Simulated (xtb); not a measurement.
Energy and gradient calculation, with input and output: C2H4F2Ge

- system: C2H4F2Ge
- method: GFN2-xTB (xtb 6.7.1)

The geometry comes from this level: GFN2-xTB.

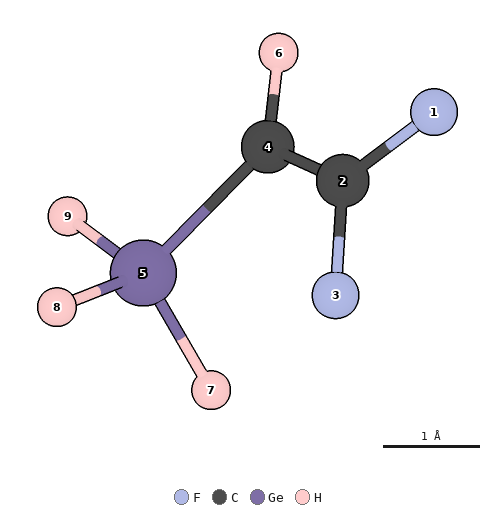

**Figure 1.** The structure as given in the input (ball-and-stick view, seen at a tilt; atoms are numbered from 1 in the order of the input). Sticks mark near contacts. Bond lengths as drawn: C–C 1.31 Å, C–F 1.33 Å, C–Ge 1.94 Å, C–H 1.08 Å and Ge–H 1.49 Å.

The input (geom.xyz):
```
9
C2H4F2Ge
F      2.69622    -0.30683    -0.52893
C      1.37231    -0.29321    -0.44990
F      0.86183    -1.05597    -1.41659
C      0.62367     0.34547     0.41847
Ge    -1.30060     0.13178     0.23296
H      1.10134     0.94335     1.17451
H     -1.73264     0.62549    -1.10317
H     -1.65534    -1.30785     0.36389
H     -1.96679     0.91778     1.30877
```

Run on 1 thread of Intel Xeon @ 2.50GHz (Skylake/Cascade Lake), 192 GiB of memory available, shared host.

Run as:
```bash
xtb geom.xyz --uhf 0 --etemp 600 --gfn 2 --grad --parallel 1 > run.log
```

Output:
```
* xtb version 6.7.1
   ID    Z sym.   atoms
    1    9 F      1, 3
    2    6 C      2, 4
    3   32 Ge     5
    4    1 H      6-9

           -------------------------------------------------
          |                Calculation Setup                |
           -------------------------------------------------

          program call               : xtb geom.xyz --uhf 0 --etemp 600 --gfn 2 --grad --parallel 1
          coordinate file            : geom.xyz
          omp threads                :                     1

           -------------------------------------------------
          |                 G F N 2 - x T B                 |
           -------------------------------------------------

      * Hamiltonian:
        H0-scaling (s, p, d)           1.850000    2.230000    2.230000
        zeta-weighting                 0.500000
      * Dispersion:
        s8                             2.700000
        a1                             0.520000
        a2                             5.000000
        s9                             5.000000
      * Repulsion:
        kExp                           1.500000    1.000000
        rExp                           1.000000
      * Coulomb:
        alpha                          2.000000
        third order                    shell-resolved
        anisotropic                    true
        a3                             3.000000
        a5                             4.000000
        cn-shift                       1.200000
        cn-exp                         4.000000
        max-rad                        5.000000

          ...................................................
          :                      SETUP                      :
          :.................................................:
          :  # basis functions                  30          :
          :  # atomic orbitals                  29          :
          :  # shells                           15          :
          :  # electrons                        30          :
          :  max. iterations                   250          :
          :  Hamiltonian                  GFN2-xTB          :
          :  restarted?                      false          :
          :  GBSA solvation                  false          :
          :  PC potential                    false          :
          :  electronic temp.          600.0000000     K    :
          :  accuracy                    1.0000000          :
          :  -> integral cutoff          0.2500000E+02      :
          :  -> integral neglect         0.1000000E-07      :
          :  -> SCF convergence          0.1000000E-05 Eh   :
          :  -> wf. convergence          0.1000000E-03 e    :
          :  Broyden damping             0.4000000          :
          :  net charge                          0          :
          :  unpaired electrons                  0          :
          ...................................................

 iter      E             dE          RMSdq      gap      omega  full diag
   1    -17.6191683 -0.176192E+02  0.486E+00    4.90       0.0  T
   2    -17.6935825 -0.744142E-01  0.884E+00    4.78       1.0  T
   3    -17.7765978 -0.830153E-01  0.612E+00    4.87       1.0  T
   4    -17.7721372  0.446059E-02  0.365E+00    4.89       1.0  T
   5    -17.7990243 -0.268871E-01  0.255E-01    4.93       1.0  T
   6    -17.7993202 -0.295959E-03  0.144E-01    4.93       1.0  T
   7    -17.7993367 -0.164563E-04  0.530E-02    4.93       1.0  T
   8    -17.7993393 -0.259548E-05  0.343E-02    4.93       1.0  T
   9    -17.7993396 -0.331010E-06  0.374E-03    4.93       8.9  T
  10    -17.7993397 -0.436551E-07  0.225E-03    4.93      14.8  T
  11    -17.7993397 -0.515080E-08  0.139E-04    4.93     239.9  T
  12    -17.7993397 -0.641371E-10  0.527E-05    4.93     632.8  T

   *** convergence criteria satisfied after 12 iterations ***

         #    Occupation            Energy/Eh            Energy/eV
      -------------------------------------------------------------
         1        2.0000           -0.8619432             -23.4547
       ...           ...                  ...                  ...
         9        2.0000           -0.5326920             -14.4953
        10        2.0000           -0.5242397             -14.2653
        11        2.0000           -0.5073993             -13.8070
        12        2.0000           -0.4618474             -12.5675
        13        2.0000           -0.4568452             -12.4314
        14        2.0000           -0.4531952             -12.3321
        15        2.0000           -0.4321038             -11.7581 (HOMO)
        16                         -0.2509619              -6.8290 (LUMO)
        17                         -0.1369026              -3.7253
        18                         -0.1082045              -2.9444
        19                         -0.1062961              -2.8925
        20                          0.0028129               0.0765
       ...                                ...                  ...
        29                          1.1448804              31.1538
      -------------------------------------------------------------
                  HL-Gap            0.1811419 Eh            4.9291 eV
             Fermi-level           -0.3415328 Eh           -9.2936 eV

 SCC (total)                   0 d,  0 h,  0 min,  0.007 sec
 SCC setup                      ...        0 min,  0.000 sec (  1.284%)
 Dispersion                     ...        0 min,  0.000 sec (  0.679%)
 classical contributions        ...        0 min,  0.000 sec (  0.274%)
 integral evaluation            ...        0 min,  0.001 sec ( 13.351%)
 iterations                     ...        0 min,  0.004 sec ( 53.858%)
 molecular gradient             ...        0 min,  0.002 sec ( 28.834%)
 printout                       ...        0 min,  0.000 sec (  1.557%)

         :::::::::::::::::::::::::::::::::::::::::::::::::::::
         ::                     SUMMARY                     ::
         :::::::::::::::::::::::::::::::::::::::::::::::::::::
         :: total energy             -17.673003959861 Eh    ::
         :: gradient norm              0.000612649937 Eh/a0 ::
         :: HOMO-LUMO gap              4.929121063767 eV    ::
         ::.................................................::
         :: SCC energy               -17.799337463949 Eh    ::
         :: -> isotropic ES            0.018803635720 Eh    ::
         :: -> anisotropic ES          0.001870607948 Eh    ::
         :: -> anisotropic XC         -0.005145483467 Eh    ::
         :: -> dispersion             -0.004576254807 Eh    ::
         :: repulsion energy           0.126333504088 Eh    ::
         :: add. restraining           0.000000000000 Eh    ::
         :: total charge              -0.000000000000 e     ::
         :::::::::::::::::::::::::::::::::::::::::::::::::::::

           -------------------------------------------------
          |                Property Printout                |
           -------------------------------------------------

    * Orbital Energies and Occupations

         #    Occupation            Energy/Eh            Energy/eV
      -------------------------------------------------------------
         1        2.0000           -0.8619432             -23.4547
       ...           ...                  ...                  ...
         3        2.0000           -0.6767435             -18.4151
         4        2.0000           -0.6422791             -17.4773
         5        2.0000           -0.6147407             -16.7279
         6        2.0000           -0.5969944             -16.2450
         7        2.0000           -0.5858863             -15.9428
         8        2.0000           -0.5493948             -14.9498
         9        2.0000           -0.5326920             -14.4953
        10        2.0000           -0.5242397             -14.2653
        11        2.0000           -0.5073993             -13.8070
        12        2.0000           -0.4618474             -12.5675
        13        2.0000           -0.4568452             -12.4314
        14        2.0000           -0.4531952             -12.3321
        15        2.0000           -0.4321038             -11.7581 (HOMO)
        16                         -0.2509619              -6.8290 (LUMO)
        17                         -0.1369026              -3.7253
        18                         -0.1082045              -2.9444
        19                         -0.1062961              -2.8925
        20                          0.0028129               0.0765
        21                          0.0213650               0.5814
        22                          0.0367079               0.9989
        23                          0.0743895               2.0242
        24                          0.1169836               3.1833
        25                          0.3170145               8.6264
        26                          0.5998743              16.3234
       ...                                ...                  ...
        29                          1.1448804              31.1538
      -------------------------------------------------------------
                  HL-Gap            0.1811419 Eh            4.9291 eV
             Fermi-level           -0.3415328 Eh           -9.2936 eV

     #   Z          covCN         q      C6AA      α(0)
     1   9 F        0.787    -0.189    11.122     3.939
     2   6 C        2.614     0.317    21.630     7.606
     3   9 F        0.790    -0.176    10.987     3.915
     4   6 C        2.802    -0.136    31.462     9.189
     5  32 Ge       3.777     0.095   169.814    23.389
     6   1 H        0.926     0.075     2.031     2.228
     7   1 H        0.940     0.006     2.957     2.688
     8   1 H        0.940     0.005     2.965     2.692
     9   1 H        0.940     0.003     3.011     2.713

 Mol. C6AA /au·bohr⁶  :       1308.752240
 Mol. C8AA /au·bohr⁸  :      52337.212672
 Mol. α(0) /au        :         58.361323

Wiberg/Mayer (AO) data.
largest (>0.10) Wiberg bond orders for each atom

 ---------------------------------------------------------------------------
     #   Z sym  total        # sym  WBO       # sym  WBO       # sym  WBO
 ---------------------------------------------------------------------------
     1   9 F    1.148 --     2 C    0.978
     2   6 C    3.812 --     4 C    1.826     1 F    0.978     3 F    0.971
     3   9 F    1.183 --     2 C    0.971
     4   6 C    3.960 --     2 C    1.826     6 H    0.958     5 Ge   0.882
     5  32 Ge   3.580 --     4 C    0.882     9 H    0.863     8 H    0.861
                             7 H    0.861
     6   1 H    0.994 --     4 C    0.958
     7   1 H    1.000 --     5 Ge   0.861
     8   1 H    1.000 --     5 Ge   0.861
     9   1 H    1.000 --     5 Ge   0.863
 ---------------------------------------------------------------------------

Topologies differ in total number of bonds
Writing topology from bond orders to xtbtopo.mol

molecular dipole:
                 x           y           z       tot (Debye)
 q only:       -0.710       0.352       0.489
   full:       -0.382       0.380       0.506       1.878
molecular quadrupole (traceless):
                xx          xy          yy          xz          yz          zz
 q only:       -1.730       1.187       1.196       1.727      -1.010       0.534
  q+dip:       -4.078       0.952       2.348       1.599      -0.979       1.730
   full:       -3.171       1.354       2.101       2.089      -1.664       1.069

           -------------------------------------------------
          | TOTAL ENERGY              -17.673003959861 Eh   |
          | GRADIENT NORM               0.000612649937 Eh/α |
          | HOMO-LUMO GAP               4.929121063767 eV   |
           -------------------------------------------------

------------------------------------------------------------------------
------------------------------------------------------------------------
 total:
 *  cpu-time:     0 d,  0 h,  0 min,  0.017 sec
 * ratio c/w:     1.000 speedup
 SCF:
 *  cpu-time:     0 d,  0 h,  0 min,  0.007 sec
 * ratio c/w:     1.000 speedup
```

Standard error:
```
normal termination of xtb
```

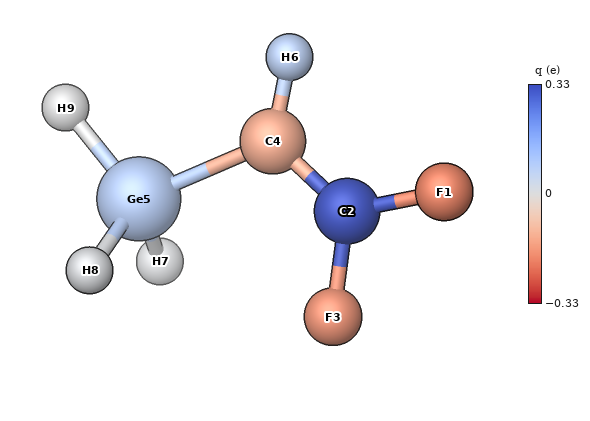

**Figure 2.** Mulliken charges, as the colour of each atom (ball-and-stick view, seen at a tilt; atoms are numbered from 1 in the order of the input). By element: F −0.19 to −0.18, C −0.14 to +0.32, Ge +0.10 and H 0.00 to +0.08 e.

Key numbers:

| quantity | value |
| --- | --- |
| outcome | converged |
| electrons treated | 30 |
| total energy | −17.673004 hartree |
| dispersion energy | −0.004576 hartree |
| basis functions | 30 |
| largest force | 0.020 eV/Å |
| HOMO | −11.76 eV |
| LUMO | −6.83 eV |
| dipole moment | 1.88 D |
| peak memory | 0.074 GiB |

Notes:

Settings chosen away from the usual ones: method = gfn2-xtb; task = gradient; x = {"etemp": 600}.
